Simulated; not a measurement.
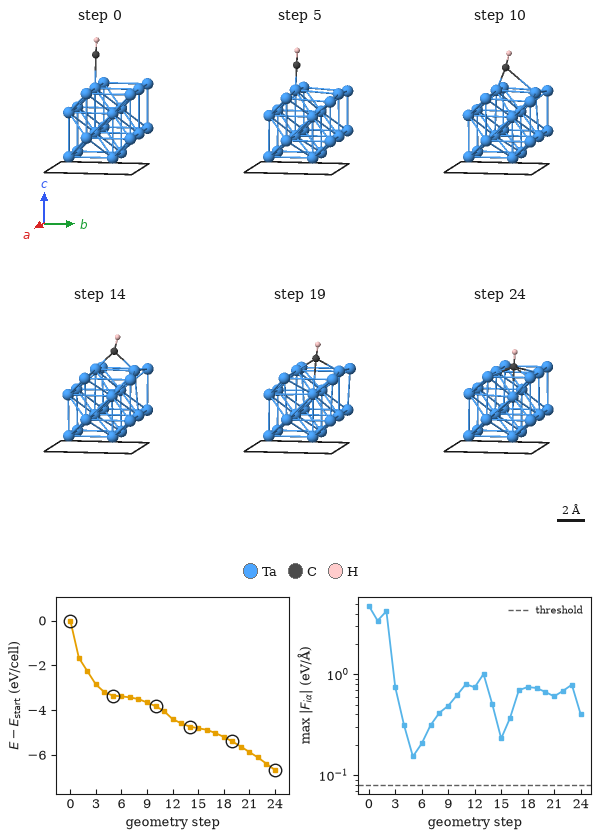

Frames of a constrained relaxation of a slab of composition Ta$_{16}$HC, marked on the history of the run. A ball-and-stick model of the cell of the calculation, outlined in the plane, without the vacuum (origin shifted), seen slightly off an axis.

It is CH on Ta(100), set down by a guess. The run prepares the start of a later molecular dynamics calculation, from a guessed geometry. 4 atoms are held fixed.

Level of theory: DFT PBEsol, scalar-relativistic, plane waves, PAW. (plane-wave cutoff 420 eV; k-point mesh 3 × 3 × 1; occupations fermi dirac; smearing width 0.05 eV; no spin polarisation; atoms relaxed in a fixed cell; force threshold 0.08 eV/Å; at most 25 steps)

> Describe the path.

The relaxation stopped without meeting its thresholds, so the last structure isn't shown to be converged. It used up its limit of 25 steps. The largest move is that of the H atom, 3.16 Å at 45° to the normal (−c side). By element the largest moves are H 3.16 Å, C 3.12 Å, Ta 0.39 Å. The cell stays as it was. Some distances before and after: C–Ta 5.248 → 2.347 Å, C–Ta 4.743 → 2.234 Å, C–Ta 4.101 → 2.263 Å, C–Ta 4.127 → 2.420 Å. New near contacts form, among them: C–Ta (4.10 → 2.26 Å), C–Ta (4.13 → 2.42 Å), C–Ta (4.74 → 2.23 Å), C–Ta (5.25 → 2.35 Å). Among the angles between lasting bonds that change: Ta–C–H 177.7° → 109.0°. Over 24 geometry steps the energy falls by 6.670 eV per cell of the calculation. Largest force component: 4.8 eV/Å at the start, 0.4 eV/Å at the end. Cost: 3.9 min on 4 threads of AMD EPYC 7B13 (Zen 3), with other jobs on the host, peak memory 2.1 GiB. From step 0 to 5: C and H atoms move most (0.78 Å), energy −3.348 eV per cell of the calculation. From step 5 to 10: the H atom moves most (0.97 Å), energy −0.471 eV per cell of the calculation. From step 10 to 14: C and H atoms move most (0.74 Å), energy −0.912 eV per cell of the calculation. From step 14 to 19: the H atom moves most (0.85 Å), energy −0.664 eV per cell of the calculation. From step 19 to 24: the C atom moves most (0.95 Å), energy −1.274 eV per cell of the calculation.

Limits of the set-up: the program's low-accuracy preset was used; the periodic images lie only 6.6 Å apart, so the values are limited by the cell's size.
